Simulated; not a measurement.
# Work function of NbSi₂N₄ monolayer

NbSi₂N₄ monolayer between vacuum on both sides (PBE-D3(BJ), 18 × 18 k-points in the plane). The curve is the electrostatic potential energy of an electron, averaged over planes parallel to the surface; zero is the Fermi level.

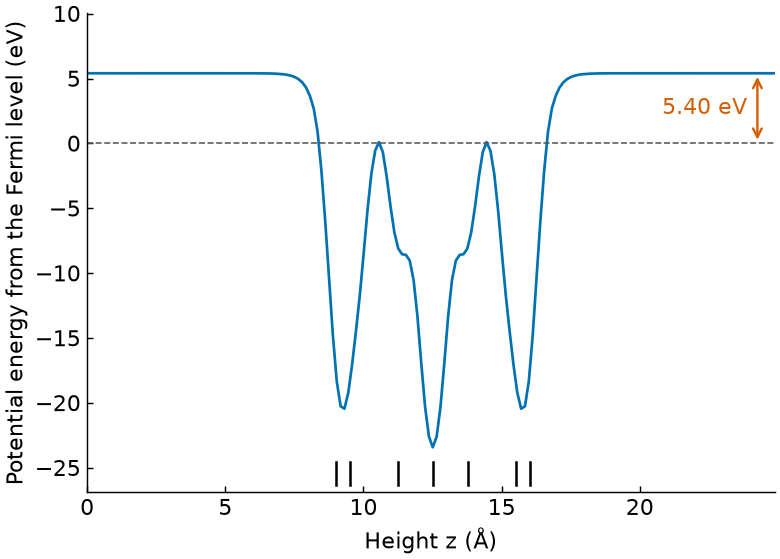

Away from the layers the potential is flat, and its height above the Fermi level is the work function: 5.40 eV on both faces. The ticks at the foot mark the seven atomic layers, 7.0 Å from the first to the last. Near the atoms the curve depends on how their cores are smoothed; only its flat parts count here. The sheet is a model: the run doesn't tell whether it can be made.

Unless a measurement is named, the values are calculated.

Cost of the run (SCF, bands and DOS, PBE-D3(BJ), spin-polarised, NbSi2N4, 7 atoms, k-mesh 18×18×1, cutoff 420 eV): 35 s of wall time on 2 threads of Intel Xeon Platinum 8559C (Emerald Rapids), shared host.
